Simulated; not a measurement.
# Run report: H$_{2}$, geometry relaxation

H$_{2}$, computed with RKS PBE0-D4/def2-SVPD.

Figures and captions count atoms from 1; the log counts them from 0 in places.

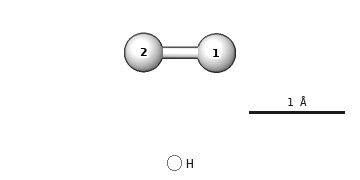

Figure 1. The structure as given in the input (ball-and-stick view, seen at a tilt; atoms are numbered from 1 in the order of the input).

Input file:
```yaml
crystal:
  periodic: [false, false, false]
  atoms:
    - { symbol: H, position_ang: [0.0, 0.0, -0.02378] }
    - { symbol: H, position_ang: [0.0, 0.0, 0.74378] }
basis:
  gaussian: { orbitals: def2-SVPD }
hamiltonian:
  xc: pbe0
  dispersion: d4
output:
  forces: true
relax:
  f_tol: 0.003
  max_steps: 120
```

Command:
```bash
dft run input.yaml --threads 1 --pin off --max-ram 2560MiB --backend cpu --events-out ev --progress --plain --runs-dir out
```

Output:
```
The last accepted step is kept in [file] (removed where the run ends without a failure and the disk answers)
Engine: dft, aarch64-unknown-linux-gnu
Functional definition: PBE0
  parameter a = 0.25
  parameter kappa = 0.804
  parameter beta = 0.06672455060314922
  exchange = (1 - a)*pbe_x(kappa = kappa, mu = beta*pi^2/3) + a*exact_x
  correlation = pbe_c(beta = beta)
128 factors; their error is unknown
mean field evaluation 1: about -31.6113 eV, gradient 3.8e0 eV
mean field evaluation 2: about -31.6678 eV, gradient 5.0e-1 eV
mean field evaluation 4: about -31.6671 eV, gradient 3.6e-2 eV
mean field evaluation 8: about -31.6671 eV, gradient 3.2e-5 eV
mean field -31.66711906 eV, -1.1637451608 hartree, gradient 3.2e-5 eV, S^2 0.000000; 0 other end points of the search recorded, 0 dependent functions left out
the calculation of the forces begins
reference -31.66712991 eV, -1.1637455595 hartree; 1, 1 occupied and 15, 15 virtual orbitals, 128 factors
relax step   1: F+E_penalty+E_count = -31.66873680 eV  Δ(F+E_penalty+E_count) = +0.000e0 eV  max|allowed force component| = 2.490e-1 eV/Å  Δτ_max = 0.0000 Å  (16 SCF iters, accepted)
these checks for a lower state are left out or cut short: starts, cluster_reference, orbital_swaps, neighbouring_geometries, increment
128 factors; their error is unknown
mean field evaluation 16: about -31.6680 eV, gradient 6.5e-5 eV
mean field -31.66802021 eV, -1.1637782772 hartree, gradient 6.5e-5 eV, S^2 0.000000; 0 other end points of the search recorded, 0 dependent functions left out
the calculation of the forces begins
reference -31.66803102 eV, -1.1637786746 hartree; 1, 1 occupied and 15, 15 virtual orbitals, 128 factors
relax step   2: F+E_penalty+E_count = -31.66963286 eV  Δ(F+E_penalty+E_count) = -8.961e-4 eV  max|allowed force component| = 1.326e-2 eV/Å  Δτ_max = 0.0038 Å  (16 SCF iters, accepted)
these checks for a lower state are left out or cut short: starts, cluster_reference, orbital_swaps, neighbouring_geometries, increment
128 factors; their error is unknown
mean field -31.66802246 eV, -1.1637783600 hartree, gradient 1.8e-5 eV, S^2 0.000000; 0 other end points of the search recorded, 0 dependent functions left out
the calculation of the forces begins
reference -31.66803327 eV, -1.1637787575 hartree; 1, 1 occupied and 15, 15 virtual orbitals, 128 factors
relax step   3: F+E_penalty+E_count = -31.66963533 eV  Δ(F+E_penalty+E_count) = -2.469e-6 eV  max|allowed force component| = 2.594e-5 eV/Å  Δτ_max = 0.0002 Å  (11 SCF iters, accepted)
128 factors; their error is unknown
mean field evaluation 32: about -31.6680 eV, gradient 3.2e-5 eV
```

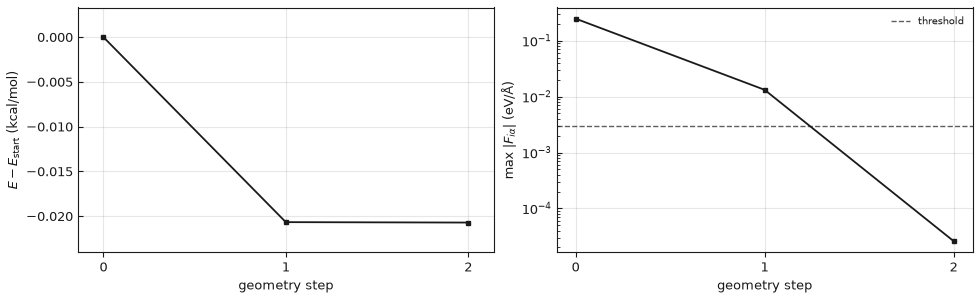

Figure 2. Progress of the relaxation, step by step (the first geometry is step 0 here and step 1 in the log). After 2 geometry steps the energy has fallen by 0.02 kcal/mol. Largest force component: 0.25 eV/Å at the start, under 0.0001 eV/Å at the end. No atom moves by more than 0.005 Å after the best rigid fit. Distances before and after: H1–H2 0.768 → 0.760 Å. (Atoms are counted from 1 in the order of the input.)

```
mean field -31.66802246 eV, -1.1637783600 hartree, gradient 1.6e-5 eV, S^2 0.000000; 1 other end points of the search recorded, 0 dependent functions left out
the calculation of the forces begins
reference -31.66803327 eV, -1.1637787575 hartree; 1, 1 occupied and 15, 15 virtual orbitals, 128 factors
Total energy: -31.66964615 eV, -1.1638380294 hartree
Atom 0 at     0.000000    -0.000000    -0.020199 Å, force    -0.000000    -0.000000     0.000026 eV/Å
Atom 1 at    -0.000000     0.000000     0.740199 Å, force    -0.000000    -0.000000    -0.000026 eV/Å
Dipole moment:    -0.000000     0.000000     0.000000 e Å
```

Trajectory as extended XYZ (Å, eV, eV/Å), 3 frames, from step=1 to step=3:
```
2
Properties=species:S:1:pos:R:3:forces:R:3 step=1 energy=-31.66874
H     0.0000    0.0000   -0.0238    0.0000   0.0000   0.2490
H     0.0000    0.0000    0.7438    0.0000   0.0000  -0.2490
2
Properties=species:S:1:pos:R:3:forces:R:3 step=2 energy=-31.66963
H     0.0000    0.0000   -0.0200    0.0000   0.0000  -0.0133
H     0.0000    0.0000    0.7400    0.0000   0.0000   0.0133
2
Properties=species:S:1:pos:R:3:forces:R:3 step=3 energy=-31.66963
H     0.0000    0.0000   -0.0202    0.0000   0.0000   0.0000
H     0.0000    0.0000    0.7402    0.0000   0.0000   0.0000
```

Key numbers:

- outcome: converged
- total energy: −31.6696 eV
- mean-field energy: −31.6680 eV
- largest force (length of the vector) at the end: under 0.001 eV/Å
- hardware: 1 thread of Arm Neoverse V2, 24 GiB of memory available, shared host
- peak memory: 0.064 GiB

Timing: the run behind this (2 atoms in its input) needed 0.22 s (wall time) on one thread of Arm Neoverse V2. The machine was shared, and the program was a development build.
